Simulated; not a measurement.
# YAs (model cell, started as wurtzite): phonon inputs changed

Aim: a phonon run on YAs (model cell, started as wurtzite) at the usual settings, then tests of other inputs against it.

Main program and level: unnamed code; DFT PBEsol, scalar-relativistic, plane waves, PAW; PAW set soft_1.

The structure was built from a prototype and need not be the compound's stable phase.

### 1. Starting point

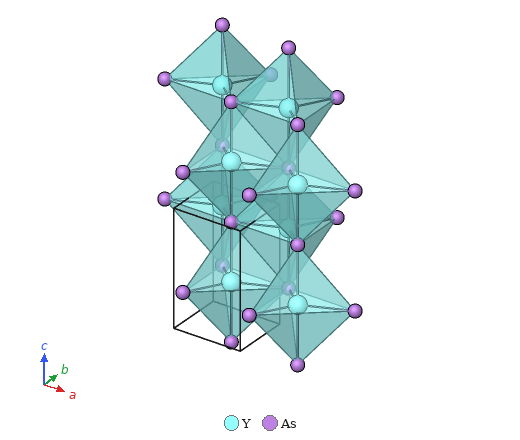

The starting structure, seen slightly off an axis (yttrium teal, arsenic purple). 2×1×2 cells are drawn. Some periodic images of atoms are drawn too.

Structure file:

```cif
data_structure
_symmetry_space_group_name_H-M 'P6_3/mmc'
_symmetry_Int_Tables_number 194
_cell_length_a 4.8729
_cell_length_b 4.8729
_cell_length_c 5.6853
_cell_angle_alpha 90.000
_cell_angle_beta 90.000
_cell_angle_gamma 120.000
_cell_volume 116.91
loop_
_atom_site_label
_atom_site_type_symbol
_atom_site_symmetry_multiplicity
_atom_site_Wyckoff_symbol
_atom_site_fract_x
_atom_site_fract_y
_atom_site_fract_z
_atom_site_occupancy
Y1 Y 2 d 0.33333 0.66667 0.75000 1
As1 As 2 c 0.33333 0.66667 0.25000 1
```

### 2. Linear response at the zone centre

The cell comes from relaxations at this level that are not shown. The zone centre comes first: it holds the modes that light can see, as far as symmetry allows. No field response is asked, since the mesh shows no gap.

Contents of input.yaml:

```yaml
crystal:
  lattice:
    - [4.872940627, 3.1064e-06, 0.0]
    - [-2.4364730038, 4.2200888209, 0.0]
    - [0.0, 0.0, 5.6852706394]
  atoms:
    - { symbol: "Y", position: [0.3333333333, 0.6666666667, -0.0625] }
    - { symbol: "Y", position: [0.6666666667, 0.3333333333, 0.4375] }
    - { symbol: As, position: [0.3333333333, 0.6666666667, 0.4375] }
    - { symbol: As, position: [0.6666666667, 0.3333333333, 0.9375] }
kpoints:
  mp_grid: { grid: [12, 12, 8] }
hamiltonian:
  xc: pbesol
  pseudopotentials: { kind: paw, paw: { folder: soft_1 }, xc_functional: pbe }
scf:
  occupations: { method: methfessel_paxton, width: 0.2 }
output:
  eigenvalues: true
phonons:
  method: dfpt
```

Launch:

```console
$ dft run input.yaml --threads 4 --pin off --max-ram 10240MiB --backend cpu --events-out ev --progress --plain --runs-dir out
```

Numbers of over 12 decimals in the logs are rounded to 6 here.

Output:

```text
Engine: dft, aarch64-unknown-linux-gnu
Pseudopotentials: kind: paw
Pseudopotential: Y, paw, valence charge 11, recommended cutoff 420 eV (normal), soft_1/Y.paw
Pseudopotential: As, paw, valence charge 15, recommended cutoff 420 eV (normal), soft_1/As.paw
Functional definition: PBEsol
  exchange = pbesol_x
  correlation = pbesol_c
Crystal: 4 atoms, lattice volume = 116.913 Å³
Basis set: ecut = 420 eV, 2293 PW (Γ), exchange–correlation on 72×72×80 points (8 copies of the dense FFT grid, shifted against one another)
Bands: 32, of which v1, the nominal top of the filled ones, is band 26 counted from 1 (25 counted from 0)
Symmetry: 24 space group operations
k-points: 320 of 1152 (irreducible under 2 space group operations, time reversal used)
Non-local potential: Y, projectors of the file, l = 0: 3, l = 1: 2, l = 2: 2, l = 3: 1
Non-local potential: As, projectors of the file, l = 0: 2, l = 1: 2, l = 2: 3, l = 3: 1
PAW form: soft (Blöchl's): semilocal exchange-correlation on the pseudo side does not see the compensation charge
PAW frozen core: Y, regenerated for the run's functional, and the local potential with it (the file was generated under x = pbe(κ = 0.804, μ = 0.219515), c = pbe(β = 0.066725))
PAW frozen core: As, regenerated for the run's functional, and the local potential with it (the file was generated under x = pbe(κ = 0.804, μ = 0.219515), c = pbe(β = 0.066725))
PAW one-centre angular grid: Y, 590 points (default); XC on 64 Gauss nodes
PAW one-centre angular grid: As, 590 points (default); XC on 64 Gauss nodes
Initial density: superposition of atomic densities (chi_scale 0.1, normalization cell, long waves kept (reshape's long-wave potential 0.00 eV rms))
Initial wavefunctions: pseudopotential atomic-orbital guess
Functional: x = pbesol(κ = 0.804, μ = 0.123457), c = pbesol(β = 0.046)
SCF iter   1: F=—  HF=-17221.996657 eV  |F-HF|=—  |Δ(HF+E_count)|=         —  Δρ=3.51e-2  dr2=1.59e0  ethr=3.10e-3  ⟨swp⟩=5.2  Hψ=37323  notcnv=0
preconditioner: auto → Kerker (q_TF=auto, 2.384 Å⁻¹)  [metal: Δε(μ)=0.116 eV  Ē_g=6.499 eV  σ=0.200 eV  W_gap=0.42  n_scr=22 (ndim 8)  ℏωp=13.7 eV  f_vac=0.004  D(μ)=0.21/eV (n_scr^D=0)]
SCF iter   2: F=—  HF=-17221.687281 eV  |F-HF|=—  |Δ(HF+E_count)|=   3.09e-1  S|Δr|=    0.00e0  Δρ=2.11e-2  dr2=7.10e-1  ethr=3.05e-3  ⟨swp⟩=2.0  Hψ=14289  notcnv=0  defer=378
SCF iter   3: F=—  HF=-17221.508616 eV  |F-HF|=—  |Δ(HF+E_count)|=   1.79e-1  S|Δr|=    0.00e0  Δρ=5.51e-3  dr2=1.04e-1  ethr=1.36e-3  ⟨swp⟩=2.9  Hψ=19101  notcnv=0  defer=378
SCF iter   4: F=—  HF=-17221.471463 eV  |F-HF|=—  |Δ(HF+E_count)|=   3.72e-2  S|Δr|=    0.00e0  Δρ=3.65e-3  dr2=4.33e-2  ethr=2.00e-4  ⟨swp⟩=2.0  Hψ=17096  notcnv=0  defer=378
SCF iter   5: F=—  HF=-17221.465286 eV  |F-HF|=—  |Δ(HF+E_count)|=   6.18e-3  S|Δr|=    0.00e0  Δρ=1.48e-3  dr2=5.95e-3  ethr=8.34e-5  ⟨swp⟩=2.0  Hψ=11903  notcnv=0  defer=378
SCF iter   6: F=—  HF=-17221.466667 eV  |F-HF|=—  |Δ(HF+E_count)|=   1.38e-3  S|Δr|=    0.00e0  Δρ=4.01e-4  dr2=2.62e-4  ethr=1.15e-5  ⟨swp⟩=2.4  Hψ=13847  notcnv=0  defer=378
SCF iter   7: F=—  HF=-17221.466972 eV  |F-HF|=—  |Δ(HF+E_count)|=   3.05e-4  S|Δr|=    0.00e0  Δρ=7.42e-5  dr2=6.91e-6  ethr=5.04e-7  ⟨swp⟩=2.9  Hψ=17249  notcnv=0  defer=378
SCF iter   8: F=—  HF=-17221.466990 eV  |F-HF|=—  |Δ(HF+E_count)|=   1.85e-5  S|Δr|=    0.00e0  Δρ=1.61e-5  dr2=2.30e-7  ethr=1.33e-8  ⟨swp⟩=2.0  Hψ=12233  notcnv=0  defer=378
SCF iter   9: F=—  HF=-17221.466991 eV  |F-HF|=—  |Δ(HF+E_count)|=   2.65e-7  S|Δr|=    0.00e0  Δρ=2.50e-6  dr2=7.14e-9  ethr=4.43e-10  ⟨swp⟩=2.0  Hψ=17934  notcnv=0  defer=380
SCF iter  10: F=—  HF=-17221.466991 eV  |F-HF|=—  |Δ(HF+E_count)|=   1.02e-8  S|Δr|=    0.00e0  Δρ=5.19e-7  dr2=3.50e-10  ethr=1.37e-11  ⟨swp⟩=2.0  Hψ=17544  notcnv=0  defer=380
SCF iter  11: F=—  HF=-17221.466991 eV  |F-HF|=—  |Δ(HF+E_count)|=  6.69e-10  S|Δr|=    0.00e0  Δρ=1.54e-7  dr2=3.33e-11  ethr=1.00e-12  ⟨swp⟩=2.0  Hψ=17511  notcnv=0  defer=380
SCF iter  12: F=-17221.466991 eV  HF=-17221.466991 eV  |F-HF|=0.00e0  |Δ(HF+E_count)|=  6.55e-11  S|Δr|=    0.00e0  Δρ=4.80e-8  dr2=3.47e-12  ethr=1.00e-12  ⟨swp⟩=11.9  Hψ=52858  notcnv=0
SCF 1 converged in 12 iterations: F = -17221.466991 eV  dr2 = 3.47e-12
  greatest PAW one-centre occupation: 0.999 electrons in one spin orbital (limit 2), on the As atom at site 3 (counted from 0), in its partial waves of l = 2
DFPT response loops at Γ: preconditioner auto → Kerker (q_TF=auto, 2.384 Å⁻¹) (partly filled bands, converged f_vac=0.084); β = 1.00, the filter's whole step (`scf.mixing.beta` (0.50) is not read by the response loops under this deck's `scf.mixing.preconditioner`; to damp them name `kerker` or `kerker_dos`, under which they read `scf.mixing.beta`, and type it under 1.00, their step now; both keys bind the ground state too); Broyden in place of MSR1
SCF converged after 12 iterations
Stability not checked: this state was not tested for a lower state beside it, because cold or Methfessel-Paxton smearing, or corrected tetrahedra, fill the levels in a way that the test cannot read (fill_not_monotonic; see scf.lower_state_search)
Free energy (F): -17221.466991 eV
Harris-Foulkes:  -17221.466991 eV  (|F-HF|=0.00e0)
Internal energy: -17221.467346 eV  (E = F + TS)
E sigma→0 (E₀):  -17221.467080 eV
Entropy (-TS):   0.000356 eV (0.089 meV/atom)
Fermi energy:    8.048929 eV
--- Per-component energies (eV) ---
  E_band       = -773.792596
  E_kinetic    = 830.488556
  E_local      = -6086.062005  (includes V_loc(G=0)·N_el)
  E_nonlocal   = -729.078320
  E_hartree    = 3037.837817
  E_xc         = -496.832228
  E_vxc        = -560.402885  (∫ρ·V_xc dr)
  E_paw        = -9469.207855  (= ΣΔE_a)
  E_vpaw       = -304.413566  (= ΣTr[D̂ρ^β])
  E_aug_tail   = 0.000029  (compensation charges beyond the density's cutoff)
  E_ewald      = -4310.843746
  E_core_change = 2.230407  (= ΣΔE_core)
  E_smearing   = 0.000356  (= −TS)
  E_closure    = -0.000000  (closes the sum)
  Σ components = -17221.466991   (vs F -17221.466991, Δ=0.00e0)
--- Band table (eV; the first three rows and the last of 320) ---
  k-point 0: bands = [... 22 lower, 5.8868, 6.1937, 6.1937, 8.5855, 9.1433, 9.1433, 9.5721, 10.9619, ... 2 higher]
  k-point 1: bands = [... 22 lower, 5.8672, 6.1337, 6.1337, 7.8738, 9.3180, 9.3180, 9.6561, 11.4821, ... 2 higher]
  k-point 2: bands = [... 22 lower, 5.8239, 6.0016, 6.0016, 6.7883, 9.7829, 9.7829, 9.8632, 11.6543, ... 2 higher]
  k-point 319: bands = [... 22 lower, 6.0282, 6.0282, 6.4602, 6.4602, 9.6062, 9.6062, 11.0259, 11.0259, ... 2 higher]
--- Phonons (Γ-DFPT): 4 representative perturbations + reference, on 320 of 1152 k-points (Σ response iterations 14) ---
  k mesh reduced under 2 symmetry operations, with k and −k counted as one. Each operation leaves every solved perturbation unchanged. A smaller set is not used because it would not reduce the number of displacements times k-points to solve
  ASR residual: 3.657e-5 → 0.000e0 eV/Å²; symmetrization residual: 1.487e-4 eV/Å²
  ASR residual per site (eV/Å²): 2.81e-5 2.81e-5 3.66e-5 3.66e-5
  Γ frequencies (cm⁻¹): 0.00 0.00 0.00 97.68 97.68 118.56 172.57 195.09 195.09 200.66 200.66 208.45
  non-analytic LO–TO correction: not included (Born effective charges unavailable; polar crystals: no LO–TO splitting at Γ)
```

It took 2.9 min on 4 threads of Arm Neoverse V1, shared host; peak memory 3.6 GiB; 11 min of CPU time.

Reading the cycles: dr2 is the Hartree energy of the density residual (eV), the measure of convergence; HF is the Harris–Foulkes estimate of the energy, which meets the free energy F at convergence.

Numbers from this step:

```yaml
volume_per_atom: 29.23 Å³
gap_on_the_k_mesh: 0 eV
sum_rule_residual_before_enforcement: 3.66e-5 eV/Å²
point_group: 6/mmm
highest_optical_mode_at_the_zone_centre_no_lo_to_term: 208.4 cm⁻¹
lowest_optical_zone_centre_mode: 97.68 cm⁻¹
```

Patterns of degenerate modes are one choice out of their space. Modes at Γ, with each element's share of the kinetic energy:

```
mode  frequency (cm⁻¹)  symmetry  Y %  As %
   1               0.0  acoustic   54    46
   2               0.0  acoustic   54    46
   3               0.0  acoustic   54    46
   4              97.7       E2g   53    47
   5              97.7       E2g   53    47
   6             118.6       B1g   56    44
   7             172.6       A2u   46    54
   8             195.1       E2g   47    53
   9             195.1       E2g   47    53
  10             200.7       E1u   46    54
  11             200.7       E1u   46    54
  12             208.4       B1g   44    56
```

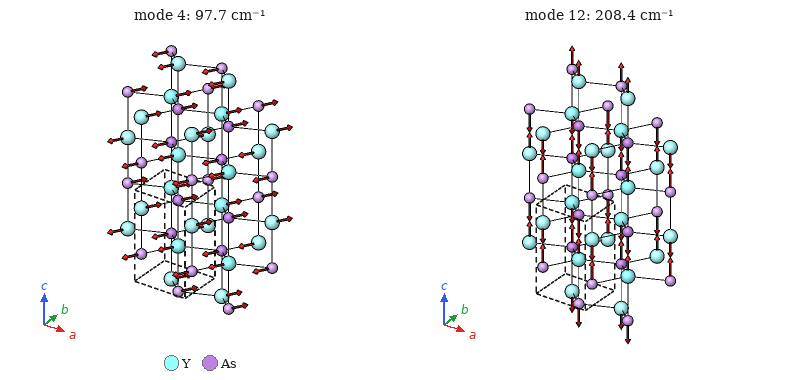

Displacement patterns of modes 4 and 12 at Γ; arrows are exaggerated. 2×1×2 cells are drawn. Some periodic images of atoms are drawn too.

Before it was imposed, the acoustic sum rule was missed by 3.7e-5 eV/Å². Small misses are needed for a sound result but don't prove that mesh and cutoff are converged. The lowest optical mode is real, 97.7 cm⁻¹.

### 3. The dispersion

Stability and thermal properties need the whole zone. Linear response on a 2×2×2 q mesh gives force constants as far as a supercell of that size would.

input.yaml, as its differences from that of step 2:

```diff
@@ -21 +21,9 @@
   method: dfpt
+  qmesh: [2, 2, 2]
+  temperatures: { t_max: 1000, t_step: 50 }
+  qpath:
+    path:
+      - [[0.0, 0.0, 0.0], [0.5, 0.0, 0.0], [0.33333333, 0.33333333, 0.0], [0.0, 0.0, 0.0], [0.0, 0.0, 0.5], [0.5, 0.0, 0.5], [0.33333333, 0.33333333, 0.5], [0.0, 0.0, 0.5]]
+      - [[0.5, 0.0, 0.5], [0.5, 0.0, 0.0]]
+      - [[0.33333333, 0.33333333, 0.5], [0.33333333, 0.33333333, 0.0]]
+    npoints: 10
```

Output:

```text
Warning: phonons: the dynamical matrix that this run interpolates holds no multipole term above the dipole-dipole one, and a site of this crystal is no centre of inversion, so its interpolated transverse optical and acoustic branches and sound speeds can stay off near Gamma, and the density of states and the thermodynamics with them. What a run solves at a wave vector of phonons.qpoints, Gamma apart, where the deck admits one, is free of this, and under fd what a larger phonons.supercell samples
[...]
Crystal: 4 atoms, lattice volume = 116.913 Å³
Basis set: ecut = 420 eV, 2293 PW (Γ), exchange–correlation on 72×72×80 points (8 copies of the dense FFT grid, shifted against one another)
Bands: 32, of which v1, the nominal top of the filled ones, is band 26 counted from 1 (25 counted from 0)
Symmetry: 24 space group operations
k-points: 95 of 1152
[...]
SCF iter   1: F=—  HF=-17221.996853 eV  |F-HF|=—  |Δ(HF+E_count)|=         —  Δρ=3.52e-2  dr2=1.59e0  ethr=3.10e-3  ⟨swp⟩=5.2  Hψ=11204  notcnv=0
[...]
SCF iter  12: F=-17221.466991 eV  HF=-17221.466991 eV  |F-HF|=7.28e-12  |Δ(HF+E_count)|=  6.18e-11  S|Δr|=    0.00e0  Δρ=4.56e-8  dr2=3.13e-12  ethr=1.00e-12  ⟨swp⟩=11.6  Hψ=15493  notcnv=0
SCF 1 converged in 12 iterations: F = -17221.466991 eV  dr2 = 3.13e-12
[...]
iter 1 solved again at ethr=1.66e-8 eV; its pass at ethr=3.10e-3 eV (dr2=8.64e-6 eV) is discarded
SCF iter   1: F=—  HF=-17221.466991 eV  |F-HF|=—  |Δ(HF+E_count)|=         —  Δρ=9.94e-8  dr2=1.23e-11  ethr=1.66e-8  ⟨swp⟩=4.2  Hψ=21801  notcnv=0
eigensolver tolerance schedule: the retry pair's looser diagonalisation over-reported the residual by 700158.31 of it (diagonalisation noise at an unbounded share of the residual, at the tolerance the schedule requests for it); recorded, not acted on — ethr = c·dr2/N_el stays at c = 1.0e-1
[...]
SCF iter   2: F=—  HF=-17221.466991 eV  |F-HF|=—  |Δ(HF+E_count)|=   1.63e-7  S|Δr|=    0.00e0  Δρ=5.61e-8  dr2=4.06e-12  ethr=1.00e-12  ⟨swp⟩=3.2  Hψ=12630  notcnv=0
SCF iter   3: F=-17221.466991 eV  HF=-17221.466991 eV  |F-HF|=7.28e-12  |Δ(HF+E_count)|=    0.00e0  S|Δr|=    0.00e0  Δρ=3.84e-8  dr2=1.83e-12  ethr=1.00e-12  ⟨swp⟩=1.7  Hψ=6946  notcnv=0
SCF 2 converged in 3 iterations: F = -17221.466991 eV  dr2 = 1.83e-12
phonons: the bands overlap, so this run is a metal and interpolates without the dipole-dipole term. If the crystal is really an insulator or semiconductor, its LO-TO splitting is missing
NSCF: frozen V_eff on 95 k-points
[...]
DFPT response loops at q = (0, 0, 0) (fractional): preconditioner auto → Kerker (q_TF=auto, 2.384 Å⁻¹) (partly filled bands, converged f_vac=0.084); β = 1.00, the filter's whole step (`scf.mixing.beta` (0.50) is not read by the response loops under this deck's `scf.mixing.preconditioner`; to damp them name `kerker` or `kerker_dos`, under which they read `scf.mixing.beta`, and type it under 1.00, their step now; both keys bind the ground state too); Broyden in place of MSR1
[...]
SCF converged after 12 iterations
[...]
Free energy (F): -17221.466991 eV
[...]
Internal energy: -17221.467346 eV  (E = F + TS)
E sigma→0 (E₀):  -17221.467080 eV
Entropy (-TS):   0.000356 eV (0.089 meV/atom)
Fermi energy:    8.048929 eV
[...]
--- Band table (eV; the first three rows and the last of 95) ---
  k-point 0: bands = [... 22 lower, 5.8868, 6.1937, 6.1937, 8.5855, 9.1433, 9.1433, 9.5721, 10.9619, ... 2 higher]
  k-point 1: bands = [... 22 lower, 5.8672, 6.1337, 6.1337, 7.8738, 9.3180, 9.3180, 9.6561, 11.4821, ... 2 higher]
  k-point 2: bands = [... 22 lower, 5.8239, 6.0016, 6.0016, 6.7883, 9.7829, 9.7829, 9.8632, 11.6543, ... 2 higher]
  k-point 94: bands = [... 22 lower, 5.9691, 5.9691, 6.5271, 6.5271, 9.3567, 9.3567, 11.2805, 11.2805, ... 2 higher]
--- Phonons (Γ-DFPT): 4 representative perturbations + reference (Σ response iterations 13) ---
  ASR residual: 2.097e-5 → 0.000e0 eV/Å²; symmetrization residual: 9.185e-6 eV/Å²
  ASR residual per site (eV/Å²): 1.42e-5 1.42e-5 2.10e-5 2.10e-5
[...]
--- Phonons (arbitrary-q DFPT): 4 irreducible q on the 2×2×2 mesh ---
  q = [0.0000, 0.0000, 0.0000] (star 1, of the zone-centre solve; hermiticity 2.72e-6, symmetrization 2.49e-7): -0.00 0.00 0.00 97.68 97.68 118.56 172.57 195.09 195.09 200.66 200.66 208.45
  q = [0.0000, 0.0000, -0.5000] (star 1, 4 solved perturbations in 930 linear systems a pass and spin channel, the states on 370 of 1152 k-point pairs; hermiticity 2.00e-6, symmetrization 2.77e-6): 66.14 66.14 66.14 66.14 154.74 154.74 198.35 198.35 198.35 198.35 200.20 200.20
[...]
sum rule: each row above includes the acoustic sum rule's correction from the zone centre's row sums; it moved no ω² by more than (0.28 cm⁻¹)²
  mesh force constants: q→R imaginary residual 2.98e-17; ASR residual 2.097e-5 → 0.000e0 eV/Å²; symmetrization residual 5.329e-15 eV/Å²
  interpolated dispersion: 93 rows × 12 modes
  density of states and harmonic sums: on the 16×16×12 q-mesh, interpolated from the force constants of a 2×2×2 supercell (no non-analytic term)
  largest difference from the sums on the solved wave vectors: F 6.97e-2 eV, S 1.02e-4 and C_V 3.22e-5 eV/K
  zero-point energy: 0.111364 eV/cell   skipped modes (ω ≤ 0): 3   left out of the sums: 8.14e-5 of the cell's modes: C_V's classical limit lies that fraction below 3 k_B per atom; for a crystal, a wire or a layer, F and S can be off by more, and a phonons.interpolated_qmesh denser along its periods is the remedy for the sampling
```

Run time: 10 min. Hardware: 4 threads; peak memory 3.1 GiB.

Numbers from this step:

```
sum-rule residual before enforcement                    : 2.10e-5 eV/Å²
lowest frequency on the path                            : 0 cm⁻¹
highest frequency on the path or at a solved wavevector : 213.5 cm⁻¹
mean frequency                                          : 149.7 cm⁻¹
Debye temperature (second moment)                       : 295 K
logarithmic mean frequency                              : 136.2 cm⁻¹
lowest mode on the q mesh (acoustic modes at Γ apart)   : 18.47 cm⁻¹
zero-point energy per atom                              : 27.84 meV
heat capacity at 300 K                                  : 23.78 J/(mol atoms K)
vibrational entropy at 300 K                            : 36.16 J/(mol atoms K)
```

Frequencies (cm⁻¹) solved at each irreducible wavevector; negative means imaginary. Frequencies by wavevector, by row:

```
q in reciprocal lattice units  star  mode 1  mode 2  mode 3  mode 4  mode 10  mode 11  mode 12
                        0 0 0     1       0       0       0    97.7    200.7    200.7    208.4
                     0 0 -0.5     1    66.1    66.1    66.1    66.1    198.3    200.2    200.2
                     0 -0.5 0     3    18.5    74.1   100.4   103.8    198.1    203.8    204.6
                  0 -0.5 -0.5     3    74.7    74.7   130.6   130.6    195.3    205.2    205.2
```

Symmetry leaves 4 wavevectors to solve. The lowest mode among them, the acoustic zeros apart, lies at q = (0, -0.5, 0) and is real, 18.5 cm⁻¹.

### 4. Test: finite displacements in a 5×5×3 supercell

The change under test: finite displacements in a 5×5×3 supercell. Against the base run the input also has a cap on SCF iterations.

This step: DFT PBEsol, scalar-relativistic, plane waves, PAW.

input.yaml, as its differences from that of step 3:

```diff
@@ -17,2 +17,3 @@
   occupations: { method: methfessel_paxton, width: 0.2 }
+  max_iter: 100
 output:
@@ -20,4 +21,4 @@
 phonons:
-  method: dfpt
-  qmesh: [2, 2, 2]
+  method: fd
+  supercell: [5, 5, 3]
   temperatures: { t_max: 1000, t_step: 50 }
```

Output:

```text
Error: 3 input errors — fix all and re-run
  1. invalid value for `phonons.supercell`: axis 0: the count 5 must divide kpoints.mp_grid.grid dimension 12 — the displaced supercells solve the k-mesh folded onto them, whose points must be the deck's own; the next dimension that the batch's repeats divide is 15
  2. invalid value for `phonons.supercell`: axis 1: the count 5 must divide kpoints.mp_grid.grid dimension 12 — the displaced supercells solve the k-mesh folded onto them, whose points must be the deck's own; the next dimension that the batch's repeats divide is 15
  3. invalid value for `phonons.supercell`: axis 2: the count 3 must divide kpoints.mp_grid.grid dimension 8 — the displaced supercells solve the k-mesh folded onto them, whose points must be the deck's own; the next dimension that the batch's repeats divide is 9
```

The job ended after 0.03 s (4 threads; peak memory 0.032 GiB).

The input was rejected at the start.

The program's message: “Error: 3 input errors — fix all and re-run
  1. invalid value for `phonons.supercell`: axis 0: the count 5 must divide kpoints.mp_grid.grid dimension 12 — the displaced supercells solve the k-mesh fol …”

The fault put into the input: a supercell that doesn't divide the k mesh.

(Part 1 of 2 ends here.)

[Logs are printed without paths, hosts, clocks, repeated set-up lines and the standing remarks that a program may print on its own settings, such as how far it seeks lower states.]

[Hosts, paths, dates, database ids (printed as entryN), source tags and the programs' standing remarks are cut or masked in the printed files.]
